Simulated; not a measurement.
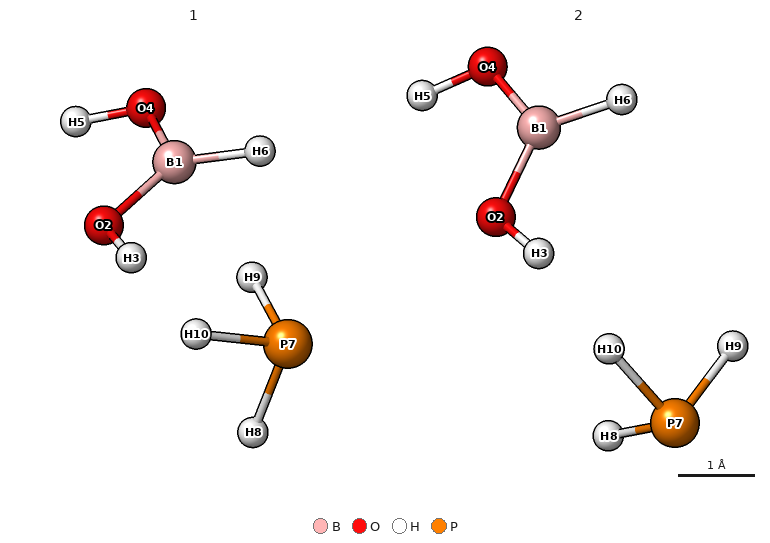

Two geometries of BPH₆O₂, drawn at one scale. One is the start of a relaxation, the other its converged end. The picture is a ball-and-stick view, seen from a free direction.

Computed with RKS PBE/def2-SVP. Settings: no spin polarisation; force threshold 0.03 eV/Å; at most 50 steps.

Which one is relaxed?

Structure 2 is the relaxed one. The run was meant to prepare an end point of a later path (reaction) calculation, from a guessed geometry; whether the relaxed structure still is that end point isn't judged here. The energy falls by 16.6 kJ/mol in 29 accepted moves (32 points after the start). Largest force component: 0.52 eV/Å at the start, 0.015 eV/Å at the end. The line search rejected the trial steps at points 2, 7, 11 of the run, counted from 0. The forces were under the threshold at step 6 (counted from 0), but the run went on from there. H9 moves most after the best rigid fit: 1.58 Å. Largest moves by element: H 1.58 Å, P 1.05 Å, O 0.87 Å, B 0.55 Å. Some distances before and after: B1–O2 1.392 → 1.375 Å, P7–H10 1.427 → 1.442 Å.

Limits of the set-up: the start holds two separate molecules, 2.2 Å apart at their closest, whose relative position is a soft coordinate and is computed without a dispersion correction.

Cost: the PBE/def2-SVP relaxation behind this (10 atoms in its input) took 40 s of wall time on 2 threads of Arm Neoverse V2, with a peak memory of 0.12 GiB. Launch command: `dft run input.yaml --threads 2 --pin off --max-ram 3072MiB --backend cpu --events-out ev --progress --plain --runs-dir out`. The host was shared, and the program was a development build.
